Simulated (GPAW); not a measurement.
# MgO: electron bands

A single layer of MgO with a hexagonal cell, flat; a = 3.299 Å in the plane. The plot shows bands calculated in GPAW with the PBE functional (a plane-wave cutoff of 600 eV). Dots are the computed points. Zero is the top of the valence band.

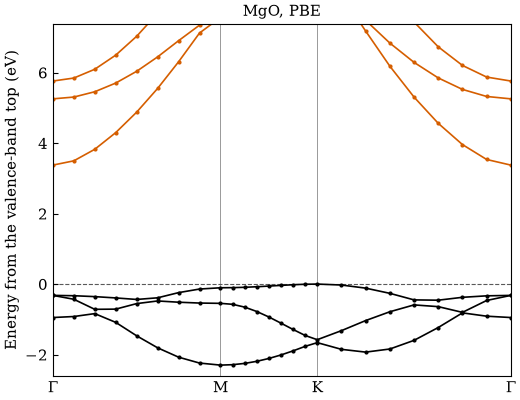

Along this path the valence-band top lies at K and the conduction-band bottom at Γ. The gap between them is 3.38 eV and indirect; the smallest vertical gap is 3.70 eV, at Γ. The top valence bands (3 of them) reach down to −2.3 eV. Gaps from PBE tend to fall short of measured ones, often by a third or more.

Measured cost of this study's runs, whether or not they are used above (GPAW, PBE, MgO, 2 atoms, cutoff 600 eV), all on 4 MPI ranks of Arm Neoverse V1, shared host:

| run | k-mesh | wall time |
| --- | --- | --- |
| SCF | 12×12×1 | 6.9 s |
| bands | – | 6.6 s |

Each time is that of one step. Some steps read the files of earlier runs, which need not all be listed here.
